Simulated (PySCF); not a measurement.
# Solver options tried on RbNa⁻

Aim: find out which solver settings change the answer for RbNa⁻.

Computed with PySCF 2.14.0. Level: each script names its method and basis.

6 further runs of the same task are left out: 6 that didn't finish.

### 1 Where the work starts

RbNa⁻: 2 atoms, charge -1, spin multiplicity 2.

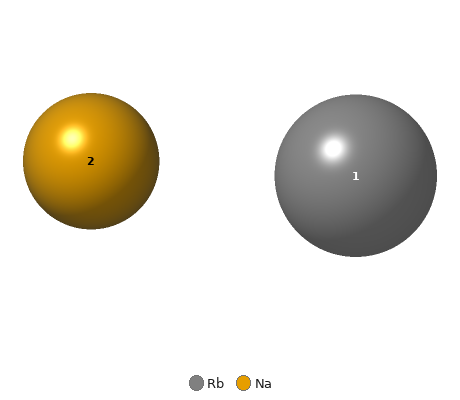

As it starts; rubidium grey, sodium amber; atoms are numbered from 1 in the order of the file.

### 2 The base run

Input file input.py:

```python
from pyscf import gto, scf
from pyscf.hessian import thermo

mol = gto.M(
    atom='Rb 0 0 0; Na 0 0 3.361',
    basis='lanl2dz',
    ecp={'Rb': 'lanl2dz', 'Na': 'lanl2dz'},
    charge=-1,
    spin=1,
    verbose=4,
)
mf = scf.UHF(mol)
mf.kernel()
hess = mf.Hessian().kernel()
print('wavenumber (cm^-1) =', thermo.harmonic_analysis(mol, hess)['freq_wavenumber'].round(1))
mf.dip_moment()
print('orbital energies (hartree):', [e[max(0, n-3):n+3].round(4) for e, n in zip(mf.mo_energy, mol.nelec)])
```

Command:

```sh
$ OMP_NUM_THREADS=1 python input.py
```

The log of this run is left out.

In short: E(SCF) = -23.760305 Eh, 15 cycles, ⟨S²⟩ = 1.010, wavenumbers 124 cm⁻¹.

The bond length is a typed value, not an optimised one, so the wavenumber is not that of the minimum. The dipole of an ion depends on the origin.

### 3 Second-order solver on

Edit 1 changes second-order solver: off → on.

input.py: that of step 2 with these lines changed.

```diff
@@ -12,2 +12,3 @@
 mf = scf.UHF(mol)
+mf = mf.newton()
 mf.kernel()
```

Command:

```sh
$ OMP_NUM_THREADS=1 python input.py
```

The program printed:

```text
PySCF version 2.14.0

[INPUT] verbose = 4
[INPUT] num. atoms = 2
[INPUT] num. electrons = 11
[INPUT] charge = -1
[INPUT] spin (= nelec alpha-beta = 2S) = 1
[INPUT] symmetry False subgroup None
[INPUT] Mole.unit = angstrom
[INPUT] Symbol           X                Y                Z      unit          X                Y                Z       unit  Magmom
[INPUT]  1 Rb     0.000000000000   0.000000000000   0.000000000000 AA    0.000000000000   0.000000000000   0.000000000000 Bohr   0.0
[INPUT]  2 Na     0.000000000000   0.000000000000   3.361000000000 AA    0.000000000000   0.000000000000   6.351369504663 Bohr   0.0

nuclear repulsion = 1.41701722650402
number of shells = 9
number of NR pGTOs = 35
number of NR cGTOs = 20
basis = lanl2dz
ecp = {'Rb': 'lanl2dz', 'Na': 'lanl2dz'}

******** <class 'pyscf.soscf.newton_ah.SecondOrderUHF'> ********
method = SecondOrderUHF
initial guess = minao
damping factor = 0
level_shift factor = 0
DIIS = <class 'pyscf.scf.diis.CDIIS'>
diis_start_cycle = 1
diis_space = 8
diis_damp = 0
SCF conv_tol = 1e-09
SCF conv_tol_grad = None
SCF max_cycles = 50
direct_scf = True
direct_scf_tol = 1e-13
number electrons alpha = 6  beta = 5
******** <class 'pyscf.scf.uhf.UHF'> Newton solver flags ********
SCF tol = 1e-09
conv_tol_grad = None
max. SCF cycles = 50
direct_scf = True
direct_scf_tol = 1e-13
max_cycle_inner = 12
max_stepsize = 0.05
ah_start_tol = 1e+09
ah_level_shift = 0
ah_conv_tol = 1e-12
ah_lindep = 1e-14
ah_start_cycle = 1
ah_max_cycle = 40
ah_grad_trust_region = 2.5
kf_interval = 4
kf_trust_region = 5
canonicalization = True
Set conv_tol_grad to 3.16228e-05
[... the frontier-level lines of each cycle are left out ...]

Initial guess E= -23.7458346689952  |g|= 0.0450354
macro= 0  E= -23.7589969697431  delta_E= -0.0131623  |g|= 0.0117857  5 KF 27 JK
macro= 1  E= -23.7602257189523  delta_E= -0.00122875  |g|= 0.00837278  2 KF 6 JK
macro= 2  E= -23.7603049123589  delta_E= -7.91934e-05  |g|= 4.75793e-05  3 KF 11 JK
macro= 3  E= -23.7603049123596  delta_E= -6.18172e-13  |g|= 5.66245e-06  1 KF 2 JK
Canonicalize SCF orbitals
macro X = 4  E=-23.7603049123596  |g|= 5.66245e-06  total 12 KF 51 JK
converged SCF energy = -23.7603049123596  <S^2> = 1.0101139  2S+1 = 2.2450959
wavenumber (cm^-1) = [123.9]

WARN: System has nonzero charge -1; the dipole moment is origin-dependent.
Location of origin: [0. 0. 0.]

Dipole moment(X, Y, Z, Debye):  0.00000, -0.00000, -5.09024
orbital energies (hartree): [array([-0.6716, -0.047 , -0.0156,  0.0962,  0.0962,  0.12  ]), array([-0.6716, -0.6716, -0.0514,  0.1039,  0.1039,  0.1144])]
```

Wall time 1.7 s (1 thread of Arm Neoverse V1, shared host).

Result: E(SCF) = -23.760305 Eh (no change), 4 macro-iterations, ⟨S²⟩ = 1.010, wavenumbers 124 cm⁻¹.

### 4 DIIS space 12

Edit 2 changes DIIS space: default → 12.

input.py: that of step 2 with these lines changed.

```diff
@@ -12,2 +12,3 @@
 mf = scf.UHF(mol)
+mf.diis_space = 12
 mf.kernel()
```

Command:

```sh
$ OMP_NUM_THREADS=1 python input.py
```

The program printed:

```text
PySCF version 2.14.0

[INPUT] verbose = 4
[INPUT] num. atoms = 2
[INPUT] num. electrons = 11
[INPUT] charge = -1
[INPUT] spin (= nelec alpha-beta = 2S) = 1
[INPUT] symmetry False subgroup None
[INPUT] Mole.unit = angstrom
[INPUT] Symbol           X                Y                Z      unit          X                Y                Z       unit  Magmom
[INPUT]  1 Rb     0.000000000000   0.000000000000   0.000000000000 AA    0.000000000000   0.000000000000   0.000000000000 Bohr   0.0
[INPUT]  2 Na     0.000000000000   0.000000000000   3.361000000000 AA    0.000000000000   0.000000000000   6.351369504663 Bohr   0.0

nuclear repulsion = 1.41701722650402
number of shells = 9
number of NR pGTOs = 35
number of NR cGTOs = 20
basis = lanl2dz
ecp = {'Rb': 'lanl2dz', 'Na': 'lanl2dz'}

******** <class 'pyscf.scf.uhf.UHF'> ********
method = UHF
initial guess = minao
damping factor = 0
level_shift factor = 0
DIIS = <class 'pyscf.scf.diis.CDIIS'>
diis_start_cycle = 1
diis_space = 12
diis_damp = 0
SCF conv_tol = 1e-09
SCF conv_tol_grad = None
SCF max_cycles = 50
direct_scf = True
direct_scf_tol = 1e-13
number electrons alpha = 6  beta = 5
Set gradient conv threshold to 3.16228e-05
init E= -23.7488725909357
[... the frontier-level lines of each cycle are left out ...]

cycle= 1 E= -23.7458346689952  delta_E= 0.00304  |g|= 0.045  |ddm|= 1.17
cycle= 2 E= -23.7554899395328  delta_E= -0.00966  |g|= 0.0167  |ddm|= 0.732
cycle= 3 E= -23.7580296015046  delta_E= -0.00254  |g|= 0.0094  |ddm|= 0.456
cycle= 4 E= -23.7592283692519  delta_E= -0.0012  |g|= 0.00528  |ddm|= 0.256
cycle= 5 E= -23.7597343877122  delta_E= -0.000506  |g|= 0.00364  |ddm|= 0.235
cycle= 6 E= -23.7600861808108  delta_E= -0.000352  |g|= 0.00244  |ddm|= 0.207
cycle= 7 E= -23.7602891315945  delta_E= -0.000203  |g|= 0.000805  |ddm|= 0.188
cycle= 8 E= -23.7603006103016  delta_E= -1.15e-05  |g|= 0.000414  |ddm|= 0.0269
cycle= 9 E= -23.760304113035  delta_E= -3.5e-06  |g|= 0.00018  |ddm|= 0.0218
cycle= 10 E= -23.7603043308446  delta_E= -2.18e-07  |g|= 0.000148  |ddm|= 0.0253
cycle= 11 E= -23.7603048468825  delta_E= -5.16e-07  |g|= 5.1e-05  |ddm|= 0.00538
cycle= 12 E= -23.7603047236652  delta_E= 1.23e-07  |g|= 8.42e-05  |ddm|= 0.0056
cycle= 13 E= -23.7603048974932  delta_E= -1.74e-07  |g|= 2.39e-05  |ddm|= 0.00273
cycle= 14 E= -23.7603049124392  delta_E= -1.49e-08  |g|= 1.38e-06  |ddm|= 0.00097
cycle= 15 E= -23.7603049124721  delta_E= -3.29e-11  |g|= 6.43e-07  |ddm|= 4.56e-05
Extra cycle  E= -23.7603049124755  delta_E= -3.4e-12  |g|= 5.12e-07  |ddm|= 6.35e-06
converged SCF energy = -23.7603049124755  <S^2> = 1.0100632  2S+1 = 2.2450507
wavenumber (cm^-1) = [123.9]

WARN: System has nonzero charge -1; the dipole moment is origin-dependent.
Location of origin: [0. 0. 0.]

Dipole moment(X, Y, Z, Debye):  0.00000, -0.00000, -5.08936
orbital energies (hartree): [array([-0.6716, -0.047 , -0.0156,  0.0962,  0.0962,  0.12  ]), array([-0.6715, -0.6715, -0.0514,  0.1039,  0.1039,  0.1144])]
```

Wall time 1.7 s (1 thread of Arm Neoverse V1, shared host).

Outcome: E(SCF) = -23.760305 Eh (no change), 15 cycles, ⟨S²⟩ = 1.010, wavenumbers 124 cm⁻¹.

### 5 Initial guess 1e

Edit 3 changes initial guess: minao → 1e.

input.py: that of step 2 with these lines changed.

```diff
@@ -12,2 +12,3 @@
 mf = scf.UHF(mol)
+mf.init_guess = '1e'
 mf.kernel()
```

Command:

```sh
$ OMP_NUM_THREADS=1 python input.py
```

The program printed:

```text
PySCF version 2.14.0

[INPUT] verbose = 4
[INPUT] num. atoms = 2
[INPUT] num. electrons = 11
[INPUT] charge = -1
[INPUT] spin (= nelec alpha-beta = 2S) = 1
[INPUT] symmetry False subgroup None
[INPUT] Mole.unit = angstrom
[INPUT] Symbol           X                Y                Z      unit          X                Y                Z       unit  Magmom
[INPUT]  1 Rb     0.000000000000   0.000000000000   0.000000000000 AA    0.000000000000   0.000000000000   0.000000000000 Bohr   0.0
[INPUT]  2 Na     0.000000000000   0.000000000000   3.361000000000 AA    0.000000000000   0.000000000000   6.351369504663 Bohr   0.0

nuclear repulsion = 1.41701722650402
number of shells = 9
number of NR pGTOs = 35
number of NR cGTOs = 20
basis = lanl2dz
ecp = {'Rb': 'lanl2dz', 'Na': 'lanl2dz'}

******** <class 'pyscf.scf.uhf.UHF'> ********
method = UHF
initial guess = 1e
damping factor = 0
level_shift factor = 0
DIIS = <class 'pyscf.scf.diis.CDIIS'>
diis_start_cycle = 1
diis_space = 8
diis_damp = 0
SCF conv_tol = 1e-09
SCF conv_tol_grad = None
SCF max_cycles = 50
direct_scf = True
direct_scf_tol = 1e-13
number electrons alpha = 6  beta = 5
Set gradient conv threshold to 3.16228e-05
Initial guess from hcore.
[... the frontier-level lines of each cycle are left out ...]

init E= -23.3710093133309
cycle= 1 E= -23.7064447003008  delta_E= -0.335  |g|= 0.0665  |ddm|= 6.37
cycle= 2 E= -23.7399136729106  delta_E= -0.0335  |g|= 0.0321  |ddm|= 2.52
cycle= 3 E= -23.7479722319495  delta_E= -0.00806  |g|= 0.0225  |ddm|= 0.858
cycle= 4 E= -23.7554353933664  delta_E= -0.00746  |g|= 0.012  |ddm|= 1.09
cycle= 5 E= -23.7575736612781  delta_E= -0.00214  |g|= 0.00576  |ddm|= 0.738
cycle= 6 E= -23.7581265886092  delta_E= -0.000553  |g|= 0.00462  |ddm|= 0.344
cycle= 7 E= -23.7585459594803  delta_E= -0.000419  |g|= 0.00436  |ddm|= 0.208
cycle= 8 E= -23.7591882962523  delta_E= -0.000642  |g|= 0.00413  |ddm|= 0.255
cycle= 9 E= -23.7598901383481  delta_E= -0.000702  |g|= 0.0032  |ddm|= 0.161
cycle= 10 E= -23.760120240628  delta_E= -0.00023  |g|= 0.00307  |ddm|= 0.355
cycle= 11 E= -23.7602805320551  delta_E= -0.00016  |g|= 0.000896  |ddm|= 0.194
cycle= 12 E= -23.7603020357698  delta_E= -2.15e-05  |g|= 0.000337  |ddm|= 0.0584
cycle= 13 E= -23.7603048553628  delta_E= -2.82e-06  |g|= 5.74e-05  |ddm|= 0.0145
cycle= 14 E= -23.7603047107616  delta_E= 1.45e-07  |g|= 8.44e-05  |ddm|= 0.00675
cycle= 15 E= -23.7603048887667  delta_E= -1.78e-07  |g|= 3e-05  |ddm|= 0.00588
cycle= 16 E= -23.7603049120941  delta_E= -2.33e-08  |g|= 4.12e-06  |ddm|= 0.0011
cycle= 17 E= -23.7603049124739  delta_E= -3.8e-10  |g|= 6.82e-07  |ddm|= 0.000191
Extra cycle  E= -23.7603049124778  delta_E= -3.86e-12  |g|= 4.42e-07  |ddm|= 9.38e-06
converged SCF energy = -23.7603049124778  <S^2> = 1.0100877  2S+1 = 2.2450725
wavenumber (cm^-1) = [123.9]

WARN: System has nonzero charge -1; the dipole moment is origin-dependent.
Location of origin: [0. 0. 0.]

Dipole moment(X, Y, Z, Debye):  0.00000,  0.00000, -5.08942
orbital energies (hartree): [array([-0.6716, -0.047 , -0.0156,  0.0962,  0.0962,  0.12  ]), array([-0.6715, -0.6715, -0.0514,  0.1039,  0.1039,  0.1144])]
```

Wall time 1.7 s (1 thread of Arm Neoverse V1, shared host).

Result: E(SCF) = -23.760305 Eh (no change), 17 cycles, ⟨S²⟩ = 1.010, wavenumbers 124 cm⁻¹.

### 6 DIIS space off

Edit 4 changes DIIS space: default → off.

input.py: that of step 2 with these lines changed.

```diff
@@ -12,2 +12,3 @@
 mf = scf.UHF(mol)
+mf.diis = False
 mf.kernel()
```

Command:

```sh
$ OMP_NUM_THREADS=1 python input.py
```

The program printed:

```text
PySCF version 2.14.0

[INPUT] verbose = 4
[INPUT] num. atoms = 2
[INPUT] num. electrons = 11
[INPUT] charge = -1
[INPUT] spin (= nelec alpha-beta = 2S) = 1
[INPUT] symmetry False subgroup None
[INPUT] Mole.unit = angstrom
[INPUT] Symbol           X                Y                Z      unit          X                Y                Z       unit  Magmom
[INPUT]  1 Rb     0.000000000000   0.000000000000   0.000000000000 AA    0.000000000000   0.000000000000   0.000000000000 Bohr   0.0
[INPUT]  2 Na     0.000000000000   0.000000000000   3.361000000000 AA    0.000000000000   0.000000000000   6.351369504663 Bohr   0.0

nuclear repulsion = 1.41701722650402
number of shells = 9
number of NR pGTOs = 35
number of NR cGTOs = 20
basis = lanl2dz
ecp = {'Rb': 'lanl2dz', 'Na': 'lanl2dz'}

******** <class 'pyscf.scf.uhf.UHF'> ********
method = UHF
initial guess = minao
damping factor = 0
level_shift factor = 0
DIIS disabled
SCF conv_tol = 1e-09
SCF conv_tol_grad = None
SCF max_cycles = 50
direct_scf = True
direct_scf_tol = 1e-13
number electrons alpha = 6  beta = 5
Set gradient conv threshold to 3.16228e-05
init E= -23.7488725909357
[... the frontier-level lines of each cycle are left out ...]

cycle= 1 E= -23.7458346689952  delta_E= 0.00304  |g|= 0.045  |ddm|= 1.17
cycle= 2 E= -23.7554899395328  delta_E= -0.00966  |g|= 0.0167  |ddm|= 0.732
cycle= 3 E= -23.7577087005858  delta_E= -0.00222  |g|= 0.0105  |ddm|= 0.375
cycle= 4 E= -23.7586078364234  delta_E= -0.000899  |g|= 0.00758  |ddm|= 0.162
cycle= 5 E= -23.7590837284035  delta_E= -0.000476  |g|= 0.00596  |ddm|= 0.0967
cycle= 6 E= -23.7593811635007  delta_E= -0.000297  |g|= 0.00496  |ddm|= 0.0811
cycle= 7 E= -23.7595899136983  delta_E= -0.000209  |g|= 0.00429  |ddm|= 0.0708
cycle= 8 E= -23.7597476347923  delta_E= -0.000158  |g|= 0.00378  |ddm|= 0.0608
cycle= 9 E= -23.759871456967  delta_E= -0.000124  |g|= 0.00337  |ddm|= 0.0518
cycle= 10 E= -23.7599700378751  delta_E= -9.86e-05  |g|= 0.00301  |ddm|= 0.044
[... 25 lines of further cycles left out ...]
cycle= 36 E= -23.7603048552381  delta_E= -2.46e-08  |g|= 4.52e-05  |ddm|= 0.00055
cycle= 37 E= -23.7603048724648  delta_E= -1.72e-08  |g|= 3.78e-05  |ddm|= 0.000461
cycle= 38 E= -23.7603048845129  delta_E= -1.2e-08  |g|= 3.16e-05  |ddm|= 0.000387
cycle= 39 E= -23.7603048929369  delta_E= -8.42e-09  |g|= 2.64e-05  |ddm|= 0.000325
cycle= 40 E= -23.7603048988255  delta_E= -5.89e-09  |g|= 2.21e-05  |ddm|= 0.000272
cycle= 41 E= -23.760304902941  delta_E= -4.12e-09  |g|= 1.85e-05  |ddm|= 0.000228
cycle= 42 E= -23.7603049058169  delta_E= -2.88e-09  |g|= 1.54e-05  |ddm|= 0.000191
cycle= 43 E= -23.7603049078264  delta_E= -2.01e-09  |g|= 1.29e-05  |ddm|= 0.00016
cycle= 44 E= -23.7603049092302  delta_E= -1.4e-09  |g|= 1.08e-05  |ddm|= 0.000134
cycle= 45 E= -23.7603049102109  delta_E= -9.81e-10  |g|= 9.01e-06  |ddm|= 0.000113
Extra cycle  E= -23.7603049108959  delta_E= -6.85e-10  |g|= 7.53e-06  |ddm|= 9.44e-05
converged SCF energy = -23.7603049108959  <S^2> = 1.0098518  2S+1 = 2.2448624
wavenumber (cm^-1) = [123.9]

WARN: System has nonzero charge -1; the dipole moment is origin-dependent.
Location of origin: [0. 0. 0.]

Dipole moment(X, Y, Z, Debye):  0.00000, -0.00000, -5.08748
orbital energies (hartree): [array([-0.6716, -0.0471, -0.0156,  0.0962,  0.0962,  0.12  ]), array([-0.6716, -0.6716, -0.0514,  0.1039,  0.1039,  0.1144])]
```

Wall time 1.8 s (1 thread of Arm Neoverse V1, shared host).

Outcome: E(SCF) = -23.760305 Eh (no change), 45 cycles, ⟨S²⟩ = 1.010, wavenumbers 124 cm⁻¹.

### 7 Smearing width 0.05 hartree

Edit 5 changes smearing width: none → 0.05 hartree; step after the SCF: frequency → none.

Input file input.py:

```python
from pyscf import gto, scf

mol = gto.M(
    atom='Rb 0 0 0; Na 0 0 3.361',
    basis='lanl2dz',
    ecp={'Rb': 'lanl2dz', 'Na': 'lanl2dz'},
    charge=-1,
    spin=1,
    verbose=4,
)
mf = scf.UHF(mol)
mf = scf.addons.smearing_(mf, sigma=0.05, method='fermi')
mf.kernel()
mf.dip_moment()
print('orbital energies (hartree):', [e[max(0, n-3):n+3].round(4) for e, n in zip(mf.mo_energy, mol.nelec)])
```

Command:

```sh
$ OMP_NUM_THREADS=1 python input.py
```

The program printed:

```text
PySCF version 2.14.0

[INPUT] verbose = 4
[INPUT] num. atoms = 2
[INPUT] num. electrons = 11
[INPUT] charge = -1
[INPUT] spin (= nelec alpha-beta = 2S) = 1
[INPUT] symmetry False subgroup None
[INPUT] Mole.unit = angstrom
[INPUT] Symbol           X                Y                Z      unit          X                Y                Z       unit  Magmom
[INPUT]  1 Rb     0.000000000000   0.000000000000   0.000000000000 AA    0.000000000000   0.000000000000   0.000000000000 Bohr   0.0
[INPUT]  2 Na     0.000000000000   0.000000000000   3.361000000000 AA    0.000000000000   0.000000000000   6.351369504663 Bohr   0.0

nuclear repulsion = 1.41701722650402
number of shells = 9
number of NR pGTOs = 35
number of NR cGTOs = 20
basis = lanl2dz
ecp = {'Rb': 'lanl2dz', 'Na': 'lanl2dz'}

******** <class 'pyscf.scf.smearing.SmearingUHF'> ********
method = SmearingUHF
initial guess = minao
damping factor = 0
level_shift factor = 0
DIIS = <class 'pyscf.scf.diis.CDIIS'>
diis_start_cycle = 1
diis_space = 8
diis_damp = 0
SCF conv_tol = 1e-09
SCF conv_tol_grad = None
SCF max_cycles = 50
direct_scf = True
direct_scf_tol = 1e-13
number electrons alpha = 6  beta = 5
Set gradient conv threshold to 3.16228e-05
init E= -23.7488725909357
    sigma = 0.05  Optimized mu = -0.0745201342939  entropy = 7.10371860089
    Total E(T) = -23.5657389152359  Free energy = -23.9209248452804  E0 = -23.7433318802581
cycle= 1 E= -23.5657389152359  delta_E= 0.183  |g|= 0.0484  |ddm|= 3.18
    sigma = 0.05  Optimized mu = -0.00404632458439  entropy = 7.31504235426
    Total E(T) = -23.5587129120512  Free energy = -23.9244650297641  E0 = -23.7415889709077
cycle= 2 E= -23.5587129120512  delta_E= 0.00703  |g|= 0.017  |ddm|= 0.319
    sigma = 0.05  Optimized mu = -0.00931163374029  entropy = 7.34704317798
    Total E(T) = -23.5574006943989  Free energy = -23.9247528532981  E0 = -23.7410767738485
cycle= 3 E= -23.5574006943989  delta_E= 0.00131  |g|= 0.0102  |ddm|= 0.0999
    sigma = 0.05  Optimized mu = -0.00774895658612  entropy = 7.37805226346
    Total E(T) = -23.5559548503215  Free energy = -23.9248574634943  E0 = -23.7404061569079
cycle= 4 E= -23.5559548503215  delta_E= 0.00145  |g|= 0.002  |ddm|= 0.0574
    sigma = 0.05  Optimized mu = -0.00783304159811  entropy = 7.38859924828
    Total E(T) = -23.5554331628095  Free energy = -23.9248631252233  E0 = -23.7401481440164
cycle= 5 E= -23.5554331628095  delta_E= 0.000522  |g|= 0.000285  |ddm|= 0.0126
    sigma = 0.05  Optimized mu = -0.00790925826469  entropy = 7.39175083323
    Total E(T) = -23.5552757705533  Free energy = -23.9248633122149  E0 = -23.7400695413841
cycle= 6 E= -23.5552757705533  delta_E= 0.000157  |g|= 0.000115  |ddm|= 0.00203
    sigma = 0.05  Optimized mu = -0.00790907575676  entropy = 7.39291839422
    Total E(T) = -23.5552174177084  Free energy = -23.9248633374194  E0 = -23.7400403775639
cycle= 7 E= -23.5552174177084  delta_E= 5.84e-05  |g|= 2.59e-05  |ddm|= 0.00068
    sigma = 0.05  Optimized mu = -0.00791267082714  entropy = 7.39322735708
    Total E(T) = -23.5552019707663  Free energy = -23.9248633386202  E0 = -23.7400326546933
cycle= 8 E= -23.5552019707663  delta_E= 1.54e-05  |g|= 1.68e-06  |ddm|= 0.000153
    sigma = 0.05  Optimized mu = -0.00791299707149  entropy = 7.39323831888
    Total E(T) = -23.5552014226809  Free energy = -23.9248633386251  E0 = -23.740032380653
cycle= 9 E= -23.5552014226809  delta_E= 5.48e-07  |g|= 2.85e-07  |ddm|= 1.2e-05
    sigma = 0.05  Optimized mu = -0.00791302440545  entropy = 7.39324146772
    Total E(T) = -23.5552012652395  Free energy = -23.9248633386253  E0 = -23.7400323019324
cycle= 10 E= -23.5552012652395  delta_E= 1.57e-07  |g|= 3.13e-08  |ddm|= 1.62e-06
    sigma = 0.05  Optimized mu = -0.00791302628243  entropy = 7.39324166942
    Total E(T) = -23.5552012551542  Free energy = -23.9248633386253  E0 = -23.7400322968898
cycle= 11 E= -23.5552012551542  delta_E= 1.01e-08  |g|= 1.35e-08  |ddm|= 9.98e-08
    sigma = 0.05  Optimized mu = -0.00791302831222  entropy = 7.39324180094
    Total E(T) = -23.5552012485781  Free energy = -23.9248633386253  E0 = -23.7400322936017
cycle= 12 E= -23.5552012485781  delta_E= 6.58e-09  |g|= 3.43e-09  |ddm|= 6.19e-08
    sigma = 0.05  Optimized mu = -0.00791302785886  entropy = 7.39324178636
    Total E(T) = -23.5552012493071  Free energy = -23.9248633386253  E0 = -23.7400322939662
cycle= 13 E= -23.5552012493071  delta_E= -7.29e-10  |g|= 4.03e-09  |ddm|= 1.26e-08
    sigma = 0.05  Optimized mu = -0.00791302723489  entropy = 7.39324179566
    Total E(T) = -23.5552012488424  Free energy = -23.9248633386253  E0 = -23.7400322937339
Extra cycle  E= -23.5552012488424  delta_E= 4.65e-10  |g|= 1.76e-09  |ddm|= 2.35e-08
converged SCF energy = -23.5552012488424  <S^2> = 2.4868996e-14  2S+1 = 1

WARN: System has nonzero charge -1; the dipole moment is origin-dependent.
Location of origin: [0. 0. 0.]

Dipole moment(X, Y, Z, Debye): -0.00000,  0.00000, -4.20956
orbital energies (hartree): [array([-0.7292, -0.0207,  0.0653,  0.0791,  0.0791,  0.1031]), array([-0.7292, -0.7292, -0.0207,  0.0653,  0.0791,  0.0791])]
```

Wall time 0.78 s (1 thread of Arm Neoverse V1, shared host).

This run: E(SCF) = -23.555201 Eh, 13 cycles, ⟨S²⟩ = 0.000.

Smearing with one chemical potential does not keep the typed spin. The bond length is a typed value, not an optimised one. The energy is that at the smeared occupations, without the entropy term. Smearing with one chemical potential need not keep the typed spin, and ⟨S²⟩ has no meaning at fractional occupations. Both spins end with the same levels: the smearing has lost the typed open shell.

### 8 All runs together

| run | E(SCF) (hartree) | from base (eV) | cycles | gap, α spin (eV) | after the SCF |
| --- | --- | --- | --- | --- | --- |
| base | -23.760305 | 0 | 15 | 3.04 | highest mode 124 cm⁻¹ |
| second-order solver on | -23.760305 | 0.0000 | 4 macro | 3.04 | highest mode 124 cm⁻¹ |
| DIIS space 12 | -23.760305 | 0.0000 | 15 | 3.04 | highest mode 124 cm⁻¹ |
| initial guess 1e | -23.760305 | 0.0000 | 17 | 3.04 | highest mode 124 cm⁻¹ |
| DIIS space off | -23.760305 | 0.0000 | 45 | 3.04 | highest mode 124 cm⁻¹ |
| smearing width 0.05 hartree | -23.555201 | not comparable | 13 | n/a | n/a |

Wall time on 1 thread of Arm Neoverse V1, shared host, start-up included: base 1.7 s; second-order solver on 1.7 s; DIIS space 12 1.7 s; initial guess 1e 1.7 s; DIIS space off 1.8 s; smearing width 0.05 hartree 0.78 s.

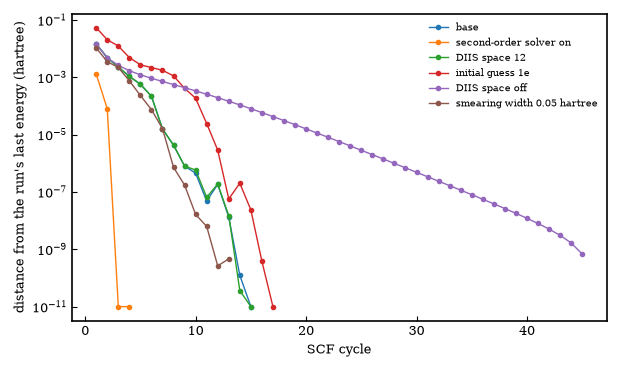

Convergence of the SCF energy, run by run.

What this shows: With second-order solver on or DIIS space 12 or initial guess 1e or DIIS space off the SCF ends at the base energy. The base needs 15 cycles and the run with DIIS space off needs 45.
